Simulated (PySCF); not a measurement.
# NH₃: NMR shieldings

Aim: compute the NMR shieldings of NH₃ (`N`).

Computed with PySCF 2.14.0 and routines of our own; the level stands in each step. Atoms count from 0.

## 1. The starting structure

4 atoms, charge 0, multiplicity 1; geometry from: GFN2-xTB.

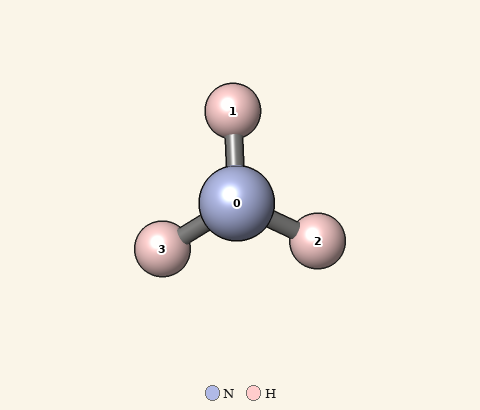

The starting geometry (nitrogen light blue, hydrogen pink).

## 2. NMR shieldings: PBE/pcJ-1, spin–orbit

The job: settings as JSON, then the geometry in Å.

```
{"job": {"xc": "PBE", "basis": {"default": "pcJ-1"}, "rel": "so", "kind": "hnmr"}, "charge": 0, "multiplicity": 1}
N      0.005567     0.002694     0.269341
H      0.924501    -0.196064    -0.106804
H     -0.630350    -0.700539    -0.086466
H     -0.289484     0.898682    -0.098925
```

Method: PBE/pcJ-1 GIAO NMR shielding, X2C with spin-orbit coupling, screened-nuclear two-electron part, Gaussian nuclei, gas phase.

Run with:

```console
$ OMP_NUM_THREADS=1 python heavy_run.py task.json out
```

The driver reads the jobs from task.json and runs them one after another.

Output:

```text
spin-free SCF
coarse grid: 2928 points
cycle   1  E = -56.4610800247  dE = -5.465e-02  |g| = 4.880e-01  |ddm| = 1.177e+00
cycle   2  E = -56.3657089175  dE =  9.537e-02  |g| = 8.239e-01  |ddm| = 7.819e-01
cycle   3  E = -56.5117237504  dE = -1.460e-01  |g| = 2.352e-02  |ddm| = 5.070e-01
cycle   4  E = -56.5118195187  dE = -9.577e-05  |g| = 5.102e-03  |ddm| = 2.196e-02
cycle   5  E = -56.5118239857  dE = -4.467e-06  |g| = 1.922e-04  |ddm| = 3.950e-03
final grid: 27112 points
cycle   6  E = -56.5152925561  dE = -1.107e-05  |g| = 9.853e-03  |ddm| = 9.962e-03
cycle   7  E = -56.5152544281  dE =  3.813e-05  |g| = 1.713e-02  |ddm| = 1.415e-02
cycle   8  E = -56.5153120098  dE = -5.758e-05  |g| = 1.732e-04  |ddm| = 8.946e-03
cycle   9  E = -56.5153120145  dE = -4.698e-09  |g| = 3.709e-05  |ddm| = 1.411e-04
converged SCF energy = -56.5153120145
two-component SCF
cycle   1  E = -56.5153117013  dE = -5.652e+01  |FDS-SDF| = 4.088e-03
cycle   2  E = -56.5153127152  dE = -1.014e-06  |FDS-SDF| = 1.958e-05
cycle   3  E = -56.5153127152  dE = -4.134e-11  |FDS-SDF| = 1.214e-05
converged, E = -56.5153127152

Field gradients (au) and densities at the nuclei (bohr^-3)
atom        Vxx        Vyy        Vzz        centre      nuclear mean
  0 N      0.5194     0.5198    -1.0392        204.773        204.768
  1 H     -0.1677    -0.2316     0.3993          0.486          0.486
  2 H     -0.1677    -0.2315     0.3992          0.486          0.486
  3 H     -0.1677    -0.2315     0.3993          0.486          0.486

Core orbital energies (eV)
atom   shell        mean    spread

Shielding tensors (ppm)
atom      isotropic    diamagn.    paramagn.     s11        s22        s33       span
  0 N       270.53      314.71      -44.18     228.03     291.78     291.80      63.77
  1 H        32.08       30.64        1.44      26.34      27.08      42.81      16.47
  2 H        32.07       30.64        1.43      26.34      27.08      42.81      16.47
  3 H        32.08       30.64        1.44      26.34      27.08      42.81      16.47
```

Run time: 2.8 s. Hardware: 1 thread of Arm Neoverse N1, shared host; peak memory 0.31 GiB.

In short:

| quantity | value |
| --- | --- |
| energy from spin-orbit coupling | 0.0000 Eh |

Orbitals, density, ELF and potential are computed afterwards from the orbital file.

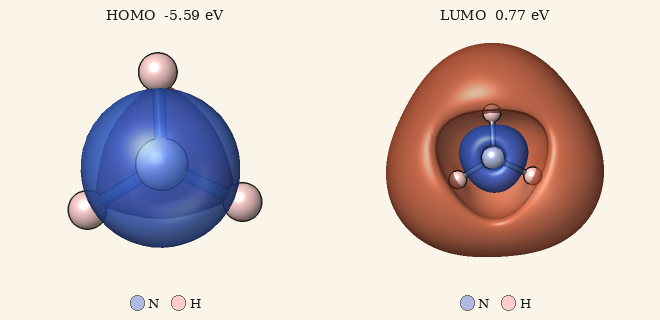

PBE/pcJ-1 orbitals near the gap, drawn at the value that encloses 70 % of each; the two colours are the two signs.

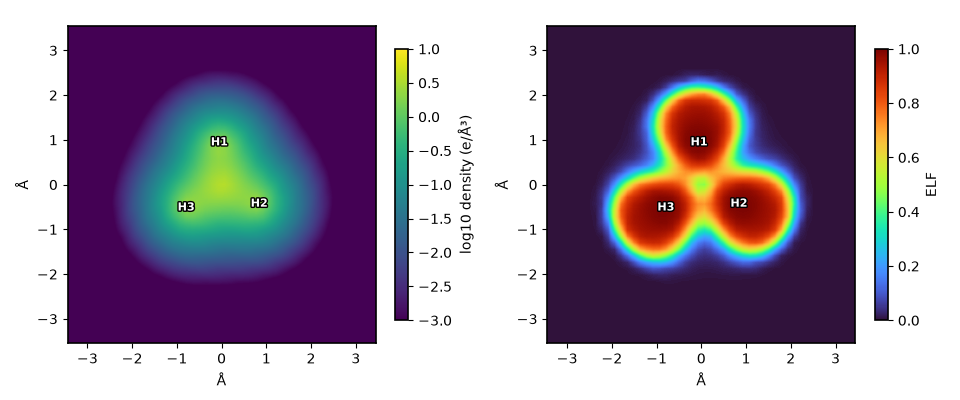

Density (left) and ELF (right) in a plane through or near 3 of the atoms.

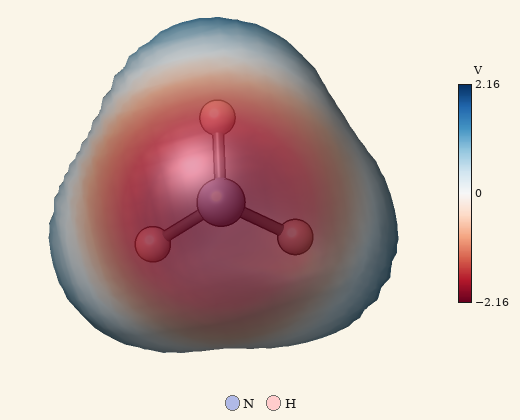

Electrostatic potential on the surface of density 0.002 e/bohr³; red is low, blue high. It runs from -2.16 V near N0 to 1.36 V near H3.

## 3. NMR shieldings: PBE/pcJ-1, spin–orbit

The job: settings as JSON, then the geometry in Å.

```
{"job": {"xc": "PBE", "basis": {"default": "pcJ-1"}, "rel": "so", "snso": false, "kind": "hnmr"}, "charge": 0, "multiplicity": 1}
N      0.005567     0.002694     0.269341
H      0.924501    -0.196064    -0.106804
H     -0.630350    -0.700539    -0.086466
H     -0.289484     0.898682    -0.098925
```

With the program's defaults for keys left out, this is: PBE/pcJ-1 GIAO NMR shielding, X2C with spin-orbit coupling, one-electron part alone, Gaussian nuclei, gas phase.

Output:

```text
spin-free SCF
coarse grid: 2928 points
cycle   1  E = -56.4610800247  dE = -5.465e-02  |g| = 4.880e-01  |ddm| = 1.177e+00
cycle   2  E = -56.3657089175  dE =  9.537e-02  |g| = 8.239e-01  |ddm| = 7.819e-01
cycle   3  E = -56.5117237504  dE = -1.460e-01  |g| = 2.352e-02  |ddm| = 5.070e-01
cycle   4  E = -56.5118195187  dE = -9.577e-05  |g| = 5.102e-03  |ddm| = 2.196e-02
cycle   5  E = -56.5118239857  dE = -4.467e-06  |g| = 1.922e-04  |ddm| = 3.950e-03
final grid: 27112 points
cycle   6  E = -56.5152925561  dE = -1.107e-05  |g| = 9.853e-03  |ddm| = 9.962e-03
cycle   7  E = -56.5152544281  dE =  3.813e-05  |g| = 1.713e-02  |ddm| = 1.415e-02
cycle   8  E = -56.5153120098  dE = -5.758e-05  |g| = 1.732e-04  |ddm| = 8.946e-03
cycle   9  E = -56.5153120145  dE = -4.698e-09  |g| = 3.709e-05  |ddm| = 1.411e-04
converged SCF energy = -56.5153120145
two-component SCF
cycle   1  E = -56.5153114324  dE = -5.652e+01  |FDS-SDF| = 5.687e-03
cycle   2  E = -56.5153134195  dE = -1.987e-06  |FDS-SDF| = 1.949e-05
cycle   3  E = -56.5153134196  dE = -4.420e-11  |FDS-SDF| = 1.146e-05
converged, E = -56.5153134196

Field gradients (au) and densities at the nuclei (bohr^-3)
atom        Vxx        Vyy        Vzz        centre      nuclear mean
  0 N      0.5194     0.5198    -1.0392        204.773        204.768
  1 H     -0.1677    -0.2316     0.3993          0.486          0.486
  2 H     -0.1677    -0.2315     0.3992          0.486          0.486
  3 H     -0.1677    -0.2315     0.3993          0.486          0.486

Core orbital energies (eV)
atom   shell        mean    spread

Shielding tensors (ppm)
atom      isotropic    diamagn.    paramagn.     s11        s22        s33       span
  0 N       270.51      314.72      -44.21     228.07     291.72     291.74      63.67
  1 H        32.09       30.64        1.45      26.36      27.11      42.81      16.45
  2 H        32.09       30.64        1.45      26.35      27.10      42.81      16.45
  3 H        32.09       30.64        1.45      26.36      27.10      42.81      16.45
```

It took 2.1 s on 1 thread of Arm Neoverse N1, shared host; peak memory 0.31 GiB.

In short:

| quantity | value |
| --- | --- |
| energy from spin-orbit coupling | 0.0000 Eh |

## 4. NMR shieldings: PBE/pcJ-1, spin-free

The job: settings as JSON, then the geometry in Å.

```
{"job": {"xc": "PBE", "basis": {"default": "pcJ-1"}, "rel": "sf", "kind": "hnmr"}, "charge": 0, "multiplicity": 1}
N      0.005567     0.002694     0.269341
H      0.924501    -0.196064    -0.106804
H     -0.630350    -0.700539    -0.086466
H     -0.289484     0.898682    -0.098925
```

Method: PBE/pcJ-1 GIAO NMR shielding, spin-free X2C, Gaussian nuclei, gas phase.

Output:

```text
spin-free SCF
coarse grid: 2928 points
cycle   1  E = -56.4610800247  dE = -5.465e-02  |g| = 4.880e-01  |ddm| = 1.177e+00
cycle   2  E = -56.3657089175  dE =  9.537e-02  |g| = 8.239e-01  |ddm| = 7.819e-01
cycle   3  E = -56.5117237504  dE = -1.460e-01  |g| = 2.352e-02  |ddm| = 5.070e-01
cycle   4  E = -56.5118195187  dE = -9.577e-05  |g| = 5.102e-03  |ddm| = 2.196e-02
cycle   5  E = -56.5118239857  dE = -4.467e-06  |g| = 1.922e-04  |ddm| = 3.950e-03
final grid: 27112 points
cycle   6  E = -56.5152925561  dE = -1.107e-05  |g| = 9.853e-03  |ddm| = 9.962e-03
cycle   7  E = -56.5152544281  dE =  3.813e-05  |g| = 1.713e-02  |ddm| = 1.415e-02
cycle   8  E = -56.5153120098  dE = -5.758e-05  |g| = 1.732e-04  |ddm| = 8.946e-03
cycle   9  E = -56.5153120145  dE = -4.698e-09  |g| = 3.709e-05  |ddm| = 1.411e-04
converged SCF energy = -56.5153120145
check of the scalar solution
cycle   1  E = -56.5153120145  dE = -5.652e+01  |FDS-SDF| = 3.709e-05
cycle   2  E = -56.5153120147  dE = -1.688e-10  |FDS-SDF| = 1.975e-05
converged, E = -56.5153120147

Field gradients (au) and densities at the nuclei (bohr^-3)
atom        Vxx        Vyy        Vzz        centre      nuclear mean
  0 N      0.5194     0.5198    -1.0392        204.773        204.768
  1 H     -0.1677    -0.2316     0.3993          0.486          0.486
  2 H     -0.1677    -0.2315     0.3992          0.486          0.486
  3 H     -0.1677    -0.2315     0.3993          0.486          0.486

Core orbital energies (eV)
atom   shell        mean    spread

Shielding tensors (ppm)
atom      isotropic    diamagn.    paramagn.     s11        s22        s33       span
  0 N       268.52      316.15      -47.62     225.93     289.81     289.83      63.90
  1 H        32.05       30.64        1.41      26.31      27.03      42.81      16.50
  2 H        32.05       30.64        1.40      26.31      27.03      42.81      16.50
  3 H        32.05       30.64        1.40      26.31      27.03      42.81      16.50
```

It took 1.2 s on 1 thread of Arm Neoverse N1, shared host; peak memory 0.31 GiB.

## 5. NMR shieldings: PBE/pcJ-1, spin-free

The job: settings as JSON, then the geometry in Å.

```
{"job": {"xc": "PBE", "basis": {"default": "pcJ-1"}, "rel": "sf", "two": true, "kind": "hnmr"}, "charge": 0, "multiplicity": 1}
N      0.005567     0.002694     0.269341
H      0.924501    -0.196064    -0.106804
H     -0.630350    -0.700539    -0.086466
H     -0.289484     0.898682    -0.098925
```

Method: PBE/pcJ-1 GIAO NMR shielding, X2C without spin-orbit coupling but with the spin-dependent field terms, Gaussian nuclei, gas phase.

Output:

```text
spin-free SCF
coarse grid: 2928 points
cycle   1  E = -56.4610800247  dE = -5.465e-02  |g| = 4.880e-01  |ddm| = 1.177e+00
cycle   2  E = -56.3657089175  dE =  9.537e-02  |g| = 8.239e-01  |ddm| = 7.819e-01
cycle   3  E = -56.5117237504  dE = -1.460e-01  |g| = 2.352e-02  |ddm| = 5.070e-01
cycle   4  E = -56.5118195187  dE = -9.577e-05  |g| = 5.102e-03  |ddm| = 2.196e-02
cycle   5  E = -56.5118239857  dE = -4.467e-06  |g| = 1.922e-04  |ddm| = 3.950e-03
final grid: 27112 points
cycle   6  E = -56.5152925561  dE = -1.107e-05  |g| = 9.853e-03  |ddm| = 9.962e-03
cycle   7  E = -56.5152544281  dE =  3.813e-05  |g| = 1.713e-02  |ddm| = 1.415e-02
cycle   8  E = -56.5153120098  dE = -5.758e-05  |g| = 1.732e-04  |ddm| = 8.946e-03
cycle   9  E = -56.5153120145  dE = -4.698e-09  |g| = 3.709e-05  |ddm| = 1.411e-04
converged SCF energy = -56.5153120145
two-component SCF
cycle   1  E = -56.5153120145  dE = -5.652e+01  |FDS-SDF| = 3.709e-05
cycle   2  E = -56.5153120147  dE = -1.690e-10  |FDS-SDF| = 1.975e-05
converged, E = -56.5153120147

Field gradients (au) and densities at the nuclei (bohr^-3)
atom        Vxx        Vyy        Vzz        centre      nuclear mean
  0 N      0.5194     0.5198    -1.0392        204.773        204.768
  1 H     -0.1677    -0.2316     0.3993          0.486          0.486
  2 H     -0.1677    -0.2315     0.3992          0.486          0.486
  3 H     -0.1677    -0.2315     0.3993          0.486          0.486

Core orbital energies (eV)
atom   shell        mean    spread

Shielding tensors (ppm)
atom      isotropic    diamagn.    paramagn.     s11        s22        s33       span
  0 N       270.55      314.71      -44.15     227.95     291.85     291.87      63.92
  1 H        32.05       30.64        1.41      26.31      27.03      42.81      16.50
  2 H        32.04       30.64        1.40      26.30      27.03      42.81      16.50
  3 H        32.05       30.64        1.40      26.30      27.03      42.81      16.50
```

It took 2 s on 1 thread of Arm Neoverse N1, shared host; peak memory 0.32 GiB.

## 6. NMR shieldings: PBE/pcJ-1, non-relativistic

The job: settings as JSON, then the geometry in Å.

```
{"job": {"xc": "PBE", "basis": {"default": "pcJ-1"}, "rel": "nr", "kind": "hnmr"}, "charge": 0, "multiplicity": 1}
N      0.005567     0.002694     0.269341
H      0.924501    -0.196064    -0.106804
H     -0.630350    -0.700539    -0.086466
H     -0.289484     0.898682    -0.098925
```

Method: PBE/pcJ-1 GIAO NMR shielding, non-relativistic, Gaussian nuclei, gas phase.

Output:

```text
non-relativistic SCF
coarse grid: 2928 points
cycle   1  E = -56.4323979193  dE = -5.494e-02  |g| = 4.835e-01  |ddm| = 1.178e+00
cycle   2  E = -56.3388903562  dE =  9.351e-02  |g| = 8.165e-01  |ddm| = 7.751e-01
cycle   3  E = -56.4822504744  dE = -1.434e-01  |g| = 2.333e-02  |ddm| = 5.011e-01
cycle   4  E = -56.4823428588  dE = -9.238e-05  |g| = 5.243e-03  |ddm| = 2.191e-02
cycle   5  E = -56.4823476029  dE = -4.744e-06  |g| = 1.917e-04  |ddm| = 4.041e-03
final grid: 27112 points
cycle   6  E = -56.4857104576  dE = -1.072e-05  |g| = 9.880e-03  |ddm| = 9.965e-03
cycle   7  E = -56.4856722137  dE =  3.824e-05  |g| = 1.716e-02  |ddm| = 1.417e-02
cycle   8  E = -56.4857300070  dE = -5.779e-05  |g| = 1.704e-04  |ddm| = 8.961e-03
cycle   9  E = -56.4857300115  dE = -4.539e-09  |g| = 3.676e-05  |ddm| = 1.396e-04
converged SCF energy = -56.4857300115
check of the scalar solution
cycle   1  E = -56.4857300115  dE = -5.649e+01  |FDS-SDF| = 3.676e-05
cycle   2  E = -56.4857300117  dE = -1.658e-10  |FDS-SDF| = 1.961e-05
converged, E = -56.4857300117

Field gradients (au) and densities at the nuclei (bohr^-3)
atom        Vxx        Vyy        Vzz        centre      nuclear mean
  0 N      0.5195     0.5198    -1.0393        203.473        203.467
  1 H     -0.1679    -0.2317     0.3996          0.486          0.486
  2 H     -0.1678    -0.2317     0.3995          0.486          0.486
  3 H     -0.1678    -0.2317     0.3996          0.486          0.486

Core orbital energies (eV)
atom   shell        mean    spread

Shielding tensors (ppm)
atom      isotropic    diamagn.    paramagn.     s11        s22        s33       span
  0 N       268.50      316.11      -47.60     225.89     289.80     289.82      63.93
  1 H        32.06       30.66        1.40      26.31      27.03      42.82      16.51
  2 H        32.05       30.66        1.40      26.31      27.03      42.82      16.51
  3 H        32.05       30.65        1.40      26.31      27.03      42.82      16.51
```

Wall time 1.1 s (1 thread of Arm Neoverse N1, shared host); peak memory 0.32 GiB.

## 7. NMR shieldings: GIAO PBE/pcJ-1, non-relativistic

The job: settings as JSON, then the geometry in Å.

```
{"job": {"xc": "PBE", "basis": {"default": "pcJ-1"}, "rel": "ecp", "pop": false, "kind": "hnmr"}, "charge": 0, "multiplicity": 1}
N      0.005567     0.002694     0.269341
H      0.924501    -0.196064    -0.106804
H     -0.630350    -0.700539    -0.086466
H     -0.289484     0.898682    -0.098925
```

With the program's defaults for keys left out, this is: GIAO PBE/pcJ-1 NMR shielding, scalar-relativistic core potentials on the heavy atoms, no spin-orbit coupling, gas phase.

Output:

```text
coarse grid: 2928 points
cycle   1  E = -56.4324049853  dE = -5.494e-02  |g| = 4.835e-01  |ddm| = 1.178e+00
cycle   2  E = -56.3388973222  dE =  9.351e-02  |g| = 8.165e-01  |ddm| = 7.751e-01
cycle   3  E = -56.4822575841  dE = -1.434e-01  |g| = 2.333e-02  |ddm| = 5.011e-01
cycle   4  E = -56.4823499687  dE = -9.238e-05  |g| = 5.243e-03  |ddm| = 2.191e-02
cycle   5  E = -56.4823547128  dE = -4.744e-06  |g| = 1.917e-04  |ddm| = 4.041e-03
final grid: 27112 points
cycle   6  E = -56.4857175774  dE = -1.072e-05  |g| = 9.880e-03  |ddm| = 9.965e-03
cycle   7  E = -56.4856793335  dE =  3.824e-05  |g| = 1.716e-02  |ddm| = 1.417e-02
cycle   8  E = -56.4857371268  dE = -5.779e-05  |g| = 1.704e-04  |ddm| = 8.961e-03
cycle   9  E = -56.4857371313  dE = -4.539e-09  |g| = 3.676e-05  |ddm| = 1.396e-04
cycle  10  E = -56.4857371316  dE = -2.317e-10  |g| = 4.049e-06  |ddm| = 3.225e-05
converged SCF energy = -56.4857371316

GIAO shielding tensors (ppm)
atom      isotropic    diamagn.    paramagn.     s11        s22        s33       span
  0 N      268.504     316.106     -47.601    225.891    289.800    289.822     63.930
  1 H       32.056      30.656       1.401     26.311     27.033     42.824     16.514
  2 H       32.053      30.655       1.398     26.309     27.030     42.820     16.510
  3 H       32.054      30.655       1.399     26.310     27.031     42.821     16.511
```

Run time: 1.3 s. Hardware: 1 thread of Arm Neoverse N1, shared host; peak memory 0.32 GiB.

No atom here is heavy enough for this basis to carry a core potential, so the run is all-electron and non-relativistic.

## 8. Shieldings side by side

| run | N0 | H1 | H2 | H3 | time |
| --- | --- | --- | --- | --- | --- |
| step 2, PBE/pcJ-1, spin–orbit | 270.5 | 32.1 | 32.1 | 32.1 | 2.8 s |
| step 3, PBE/pcJ-1, spin–orbit (one-electron part alone) | 270.5 | 32.1 | 32.1 | 32.1 | 2.1 s |
| step 4, PBE/pcJ-1, spin-free | 268.5 | 32.0 | 32.0 | 32.0 | 1.2 s |
| step 5, PBE/pcJ-1, spin-free with spin-dependent field terms | 270.6 | 32.0 | 32.0 | 32.0 | 2 s |
| step 6, PBE/pcJ-1, non-relativistic | 268.5 | 32.1 | 32.1 | 32.1 | 1.1 s |
| step 7, GIAO PBE/pcJ-1, non-relativistic | 268.5 | 32.1 | 32.1 | 32.1 | 1.3 s |

## 9. Results

| quantity | value |
| --- | --- |
| energy from spin-orbit coupling (step 2, PBE/pcJ-1, spin–orbit) | 0.0000 Eh |
| shieldings (step 2, PBE/pcJ-1, spin–orbit) | N0 270.5, H1 32.1, H2 32.1, H3 32.1 ppm |
| surface potential, least and greatest | -2.16 V and 1.36 V |
| energy from spin-orbit coupling (step 3, PBE/pcJ-1, spin–orbit (one-electron part alone)) | 0.0000 Eh |
| shieldings (step 3, PBE/pcJ-1, spin–orbit (one-electron part alone)) | N0 270.5, H1 32.1, H2 32.1, H3 32.1 ppm |
| shieldings (step 4, PBE/pcJ-1, spin-free) | N0 268.5, H1 32.0, H2 32.0, H3 32.0 ppm |
| shieldings (step 5, PBE/pcJ-1, spin-free with spin-dependent field terms) | N0 270.6, H1 32.0, H2 32.0, H3 32.0 ppm |
| shieldings (step 6, PBE/pcJ-1, non-relativistic) | N0 268.5, H1 32.1, H2 32.1, H3 32.1 ppm |
| shieldings (step 7, GIAO PBE/pcJ-1, non-relativistic) | N0 268.5, H1 32.1, H2 32.1, H3 32.1 ppm |

**Reading.** In step 2, N0 has the widest tensor, 64 ppm. N0 moves most between the runs, by 2 ppm; the labels say what changes from run to run.
